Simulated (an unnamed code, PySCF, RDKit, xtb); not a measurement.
# Which structure has the formula CH8AlBOSi?

Task: start from the formula CH8AlBOSi, draw up candidate structures, narrow them down in stages, and characterise the one that lies lowest at 298.15 K.

Plan: many cheap relaxations first (GFN2-xTB), then density-functional screening, relaxation at B3LYP/6-31G*, vibrations and a final energy. The numbers are computed, not measured.

7 further runs of the same task are left out: 7 set aside as unsound or not needed.

### 1 Drawing up candidates

All bonding patterns within simple valence rules are listed by program: one Lewis structure each, at most two rings and one unusual centre or charged pair. O–O, O–halogen and N–halogen bonds and N–N–N chains are not drawn. That gives 110 candidates.

c005 C[B]([AlH2])O[SiH3]; c011 CB[O][AlH][SiH3]; c013 C[SiH2][B](O)[AlH2]; c017 [AlH2][BH]CO[SiH3]; c031 B[C@H]([SiH3])[O][AlH2]; c042 [BH2][AlH][SiH2]OC; c061 [AlH2][O]CB[SiH3]; c067 CO[BH][AlH][SiH3]; c069 OB[CH2][AlH][SiH3]; c071 OC[B]([AlH2])[SiH3]; c075 B[SiH2][CH2][AlH][OH]; c078 OBC[SiH2][AlH2]; c084 [BH2][Al]([SiH3])[CH2]O; c102 CB([SiH3])[O][AlH2]; c106 [BH2][Al]([CH3])[O][SiH3]; c107 BC[O][AlH][SiH3]; c112 C[SiH2]B[O][AlH2]; c117 B[O][AlH][SiH2]C; c118 [BH2][AlH][SiH2]CO; c134 B[C@H]([AlH2])O[SiH3]; c135 O[BH][AlH][CH2][SiH3]; c141 C[BH][AlH][SiH2]O; c148 [CH3][Al]([OH])[BH][SiH3]; c163 CB[SiH2][O][AlH2]; c164 BC[SiH2][AlH][OH]; c168 BC[SiH2][O][AlH2]; c182 B[O][Al]([CH3])[SiH3]; c186 [BH2][AlH][O]C[SiH3]; c193 [BH2][AlH][O][SiH2]C; c226 O[SiH2]C[BH][AlH2]; c228 B[SiH2][Al]([CH3])[OH]; c235 [BH2][AlH][CH2]O[SiH3]; c258 B[Si@H]([AlH2])OC; c262 C[Si@H]([AlH2])BO; c269 CBO[SiH2][AlH2]; c275 OB[C@H]([AlH2])[SiH3]; c283 [CH3][Al]([SiH3])[BH]O; c289 C[Si@H](O)[BH][AlH2]; c299 C[O][AlH][BH][SiH3]; c311 B[SiH2][O][AlH][CH3]; and 70 more.

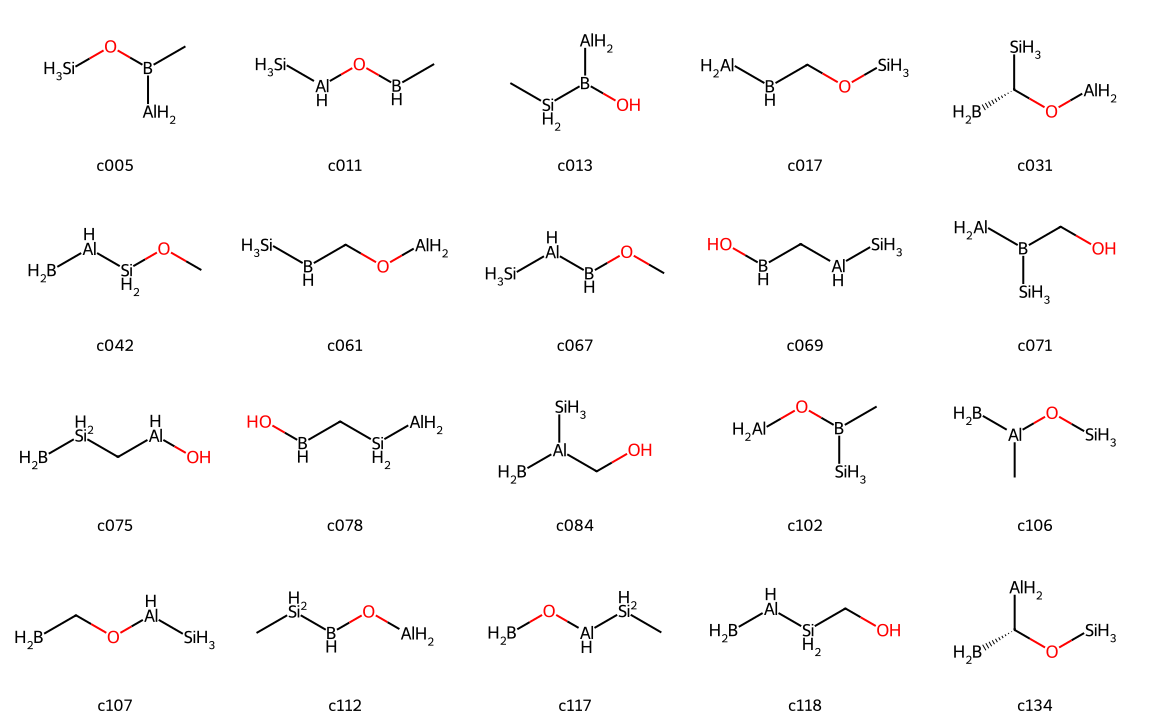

Structural formulas of the candidates (the first 20).

Candidates are built by distance geometry, with a force field where one applies, in up to four conformers (letters a to d). 3 starts with atoms placed at random are added, to find patterns that the rules miss.

### 2 Search with GFN2-xTB

All 213 starts are relaxed the same way. One of them, c480a (enumerated, embedded by distance geometry and UFF), in full:

start.xyz reads:

```xyz
13
c480a
C     -0.303053     2.697645     0.804681
Al    -1.773665     0.468604     1.230745
B     -3.142026     0.031030    -0.245423
O     -1.347069     2.256491     1.624268
Si    -0.670492    -1.275516     2.380314
H     -3.682442     0.915535    -0.826468
H     -3.362145    -1.081540    -0.513803
H     -1.653313    -2.075175     3.085006
H      0.271806    -0.651779     3.389150
H      0.087499    -2.074844     1.420762
H      0.571319     2.125690     1.033318
H     -0.054289     3.762880     1.048999
H     -0.548571     2.632475    -0.239477
```

Command:

```
xtb start.xyz --gfn 2 --opt
```

What it wrote (excerpt; [...] marks lines left out):

```text
* xtb version 6.7.1
[...]
          :  # basis functions                  40          :
[...]
          :  # electrons                        28          :
[...]
          :  Hamiltonian                  GFN2-xTB          :
[...]
          :  net charge                          0          :
          :  unpaired electrons                  0          :
[...]
   *** convergence criteria satisfied after 19 iterations ***
[...]
   *** GEOMETRY OPTIMIZATION CONVERGED AFTER 42 ITERATIONS ***
[...]
   *** convergence criteria satisfied after 3 iterations ***
[...]
         ::                     SUMMARY                     ::
         :::::::::::::::::::::::::::::::::::::::::::::::::::::
         :: total energy             -14.318636059310 Eh    ::
         :: gradient norm              0.000895481785 Eh/a0 ::
         :: HOMO-LUMO gap              1.509493275525 eV    ::
         ::.................................................::
         :: SCC energy               -14.448911154390 Eh    ::
         :: -> isotropic ES            0.057111156193 Eh    ::
         :: -> anisotropic ES          0.005484287388 Eh    ::
         :: -> anisotropic XC         -0.006540271968 Eh    ::
         :: -> dispersion             -0.006498312598 Eh    ::
         :: repulsion energy           0.130275095080 Eh    ::
         :: add. restraining           0.000000000000 Eh    ::
         :: total charge               0.000000000000 e     ::
         :::::::::::::::::::::::::::::::::::::::::::::::::::::
[...]
        14        2.0000           -0.3266817              -8.8895 (HOMO)
        15                         -0.2712089              -7.3800 (LUMO)
[...]
          | TOTAL ENERGY              -14.318636059310 Eh   |
          | GRADIENT NORM               0.000895481785 Eh/α |
          | HOMO-LUMO GAP               1.509493275525 eV   |
           -------------------------------------------------
[...]
```

### 3 What the search left

213 of the 213 relaxations converged; 18 ended on a minimum already found. 195 distinct structures remain, the lowest 22 here:

```csv
label,start,SMILES after,spin,energy (kcal/mol),note
c788b,drawn,[AlH2][O]BC[SiH3],singlet,0.0,
c788a,drawn,[AlH2][O]BC[SiH3],singlet,0.0,
c168b,drawn,BC[SiH2][O][AlH2],singlet,0.2,
c168a,drawn,BC[SiH2][O][AlH2],singlet,2.0,
c404a,drawn,[SiH3][O][AlH]1[BH2][CH2]1 ‡,singlet,4.5,bonds changed
c404b,drawn,B[CH2][AlH][O][SiH3],singlet,5.8,
c450b,drawn,[BH2][O][AlH2][SiH][CH3] ‡,singlet,7.4,bonds changed
c011b,drawn,CB[O][AlH][SiH3],singlet,9.3,
c163a,drawn,CB[SiH2][O][AlH2],singlet,9.5,
c011a,drawn,CB[O][AlH][SiH3],singlet,9.5,
c102b,drawn,CB([SiH3])[O][AlH2],singlet,9.7,
c719a,drawn,B[O][AlH][CH2][SiH3],singlet,12.7,
c719b,drawn,B[O][AlH][CH2][SiH3],singlet,12.8,
c112a,drawn,C[SiH2]B[O][AlH2],singlet,13.0,
c117a,drawn,B[O][AlH][SiH2]C,singlet,13.6,
c117b,drawn,B[O][AlH][SiH2]C,singlet,13.8,
c112b,drawn,C[SiH2]B[O][AlH2],singlet,14.1,
c587a,drawn,[AlH2][CH2]BO[SiH3],singlet,15.5,
c798a,drawn,B[Si@H](C)[O][AlH2],singlet,15.9,
c182a,drawn,B[O][Al]([CH3])[SiH3],singlet,18.2,
c331a,drawn,BO[SiH2][CH2][AlH2],singlet,18.5,
c881b,drawn,[CH3][AlH][O]B[SiH3],singlet,19.8,
```

‡ marks the bonded skeleton alone, with all bonds drawn single: no Lewis structure was assigned that passes a check against the bond lengths.

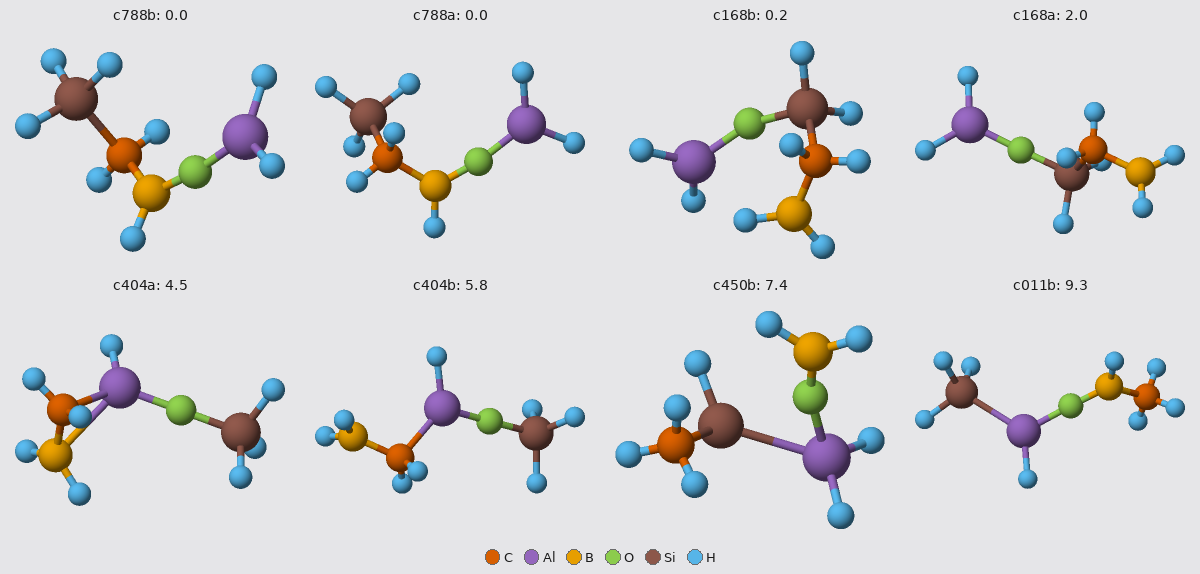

The 8 lowest minima that did not fall apart, with their GFN2-xTB energies in kcal/mol.

### 4 Screening with a density functional

A choice of the minima (the low ones first, few conformers of a pattern, up to a cap) and the lowest that fell apart get a single point at r2SCAN-D4/def2-SVP on the tight-binding geometry, and one at HF/STO-3G for comparison. The lowest singlets are also tried as triplets at the same geometry (label ending in t). Within 30 kcal/mol but not screened, among others: c112b, c587a, c798a, c182a, c331a, c881b, c881a, c914a, c914b, c311a and 9 more. The first, c788b:

input.yaml reads:

```yaml
crystal:
  periodic: [false, false, false]
  atoms:
    - {symbol: C, position_ang: [-0.944299, -2.362194, -0.925992]}
    - {symbol: Al, position_ang: [1.595232, 0.624503, -0.663682]}
    - {symbol: B, position_ang: [0.235075, -1.954137, 0.020267]}
    - {symbol: O, position_ang: [0.933063, -0.831511, -0.239432]}
    - {symbol: Si, position_ang: [-2.442746, -1.248274, -0.535765]}
    - {symbol: H, position_ang: [2.672324, 1.232862, 0.244053]}
    - {symbol: H, position_ang: [1.138996, 1.322745, -1.952669]}
    - {symbol: H, position_ang: [0.490606, -2.569387, 0.993365]}
    - {symbol: H, position_ang: [-0.693359, -2.182146, -1.971531]}
    - {symbol: H, position_ang: [-1.239292, -3.405222, -0.827377]}
    - {symbol: H, position_ang: [-3.520644, -1.571214, -1.477828]}
    - {symbol: H, position_ang: [-2.067093, 0.165321, -0.680696]}
    - {symbol: H, position_ang: [-2.922265, -1.482276, 0.830795]}
basis:
  gaussian: {orbitals: def2-SVP}
hamiltonian: {xc: {name: r2SCAN}, dispersion: d4}
scf: {lower_state_search: off}
```

Command:

```
dft run input.yaml --threads 2 --pin off --max-ram 4350MiB --events-out events.jsonl --progress --plain --runs-dir runs
```

What it wrote (excerpt; [...] marks lines left out):

```text
Warning: RAYON_NUM_THREADS=2 ignored (pool sized by the plan → 2); use --threads N
Functional definition: r2SCAN
  name "r2SCAN"
[...]
1308 factors; their error is unknown
[...]
mean field -18356.18357869 eV, -674.5773042488 hartree, gradient 4.7e-6 eV, S^2 0.000000; 0 other end points of the search recorded, 0 dependent functions left out
reference -18356.18359292 eV, -674.5773047717 hartree; 27, 27 occupied and 91, 91 virtual orbitals, 1308 factors
Total energy: -18356.25500332 eV, -674.5799290554 hartree
Checks for a lower state left out: stability, starts, cluster_reference, orbital_swaps, neighbouring_geometries, increment
```

It took 2.7 s on 2 threads of Intel Xeon at 2.70GHz, shared host.

Relative energies in kcal/mol, each column from its lowest structure that stays in one piece:

```csv
label,SMILES,spin,GFN2-xTB,HF/STO-3G,r2SCAN-D4/def2-SVP
c011b,CB[O][AlH][SiH3],singlet,9.3,0.8,0.0
c011a,CB[O][AlH][SiH3],singlet,9.5,4.1,2.5
c719a,B[O][AlH][CH2][SiH3],singlet,12.7,0.0,3.1
c719b,B[O][AlH][CH2][SiH3],singlet,12.8,0.1,3.3
c788a,[AlH2][O]BC[SiH3],singlet,0.0,5.6,3.6
c788b,[AlH2][O]BC[SiH3],singlet,0.0,5.7,3.6
c117b,B[O][AlH][SiH2]C,singlet,13.8,3.2,6.6
c117a,B[O][AlH][SiH2]C,singlet,13.6,4.0,6.8
c102b,CB([SiH3])[O][AlH2],singlet,9.7,10.2,10.1
c404b,B[CH2][AlH][O][SiH3],singlet,5.8,36.6,11.0
c404a,[SiH3][O][AlH]1[BH2][CH2]1 ‡,singlet,4.5,41.3,12.1
c168b,BC[SiH2][O][AlH2],singlet,0.2,42.3,14.0
c168a,BC[SiH2][O][AlH2],singlet,2.0,41.3,15.5
c112a,C[SiH2]B[O][AlH2],singlet,13.0,11.4,16.1
c163a,CB[SiH2][O][AlH2],singlet,9.5,53.2,24.6
c450b,[BH2][O][AlH2][SiH][CH3] ‡,singlet,7.4,44.3,35.5
c898,[B][O][AlH][SiH2][CH3].[H][H] ‡,singlet,89.5,88.2,64.9
c011bt,CB[O][AlH][SiH3],triplet,–,–,92.4
c719at,B[O][AlH][CH2][SiH3],triplet,–,–,119.5
```

‡ marks the bonded skeleton alone, with all bonds drawn single: no Lewis structure was assigned that passes a check against the bond lengths.

Measured from c011b, GFN2-xTB misplaces c450b by 37 kcal/mol against r2SCAN-D4/def2-SVP, so minima dropped on its energies alone could hide the lowest isomer.

### 5 Patterns that tight binding lost

Some ordinary bonding patterns rearranged or fell apart under GFN2-xTB. Their starts are relaxed at r2SCAN-D4/def2-SVP instead (label ending in r). The first, c005ar:

input.yaml reads:

```yaml
crystal:
  periodic: [false, false, false]
  atoms:
    - {symbol: C, position_ang: [0.440154, 0.859344, -0.353500]}
    - {symbol: Al, position_ang: [-2.425983, 1.397842, 0.937462]}
    - {symbol: B, position_ang: [-0.768795, 0.165067, 0.401694]}
    - {symbol: O, position_ang: [-0.891586, -1.275152, 0.586191]}
    - {symbol: Si, position_ang: [-0.204545, -1.643866, 2.102629]}
    - {symbol: H, position_ang: [0.160245, 1.368666, -1.189981]}
    - {symbol: H, position_ang: [0.899444, 1.603181, 0.357240]}
    - {symbol: H, position_ang: [1.168987, 0.034226, -0.608405]}
    - {symbol: H, position_ang: [-3.717214, 0.679176, 1.581886]}
    - {symbol: H, position_ang: [-2.352738, 2.919557, 0.705682]}
    - {symbol: H, position_ang: [-0.246010, -3.065655, 2.257012]}
    - {symbol: H, position_ang: [-0.967373, -1.035706, 3.165430]}
    - {symbol: H, position_ang: [1.204353, -1.199934, 2.114043]}
basis:
  gaussian: {orbitals: def2-SVP}
hamiltonian: {xc: r2scan, dispersion: d4}
scf: {lower_state_search: "off"}
relax: {f_tol: 0.01}
```

Command:

```
dft run input.yaml --threads 2 --pin off --max-ram 4350MiB --events-out events.jsonl --progress --plain --runs-dir runs
```

What it wrote (excerpt; [...] marks lines left out):

```text
Warning: RAYON_NUM_THREADS=2 ignored (pool sized by the plan → 2); use --threads N
[...]
[... 2 set-up lines as earlier in the session ...]
[...]
1308 factors; their error is unknown
[...]
mean field -18354.22294514 eV, -674.5052522947 hartree, gradient 7.6e-6 eV, S^2 0.000000; 0 other end points of the search recorded, 0 dependent functions left out
[...]
reference -18354.22295904 eV, -674.5052528055 hartree; 27, 27 occupied and 91, 91 virtual orbitals, 1308 factors
[...]
Atom 9 at    -2.062199     2.103997     2.504889 Å, force    -0.000223     0.000343    -0.000206 eV/Å
Atom 10 at    -0.780985    -2.875260     2.086935 Å, force    -0.000223     0.000149    -0.000216 eV/Å
Atom 11 at    -1.626005    -0.663146     2.650998 Å, force     0.000626    -0.000007    -0.000102 eV/Å
Atom 12 at     0.550676    -1.356140     3.489428 Å, force     0.000092    -0.000287    -0.000409 eV/Å
Dipole moment:     0.235766    -0.251554     0.059719 e Å
Checks for a lower state left out: stability, starts, cluster_reference, orbital_swaps, neighbouring_geometries, increment
```

Run time: 2.4 min. Hardware: 2 threads of Intel Xeon at 2.70GHz, shared host.

Energies at r2SCAN-D4/def2-SVP after that relaxation, from the lowest structure of the screen (which was not relaxed at this level):

```csv
label,SMILES,spin,energy (kcal/mol)
c005ar,C[B]([AlH2])O[SiH3],singlet,24.7
c069ar,OB[CH2][AlH][SiH3],singlet,24.4
c118ar,[BH2]1[OH][CH2][SiH2][AlH]1 ‡,singlet,86.3
```

‡ marks the bonded skeleton alone, with all bonds drawn single: no Lewis structure was assigned that passes a check against the bond lengths.

(Continued in part 2 of 3.)
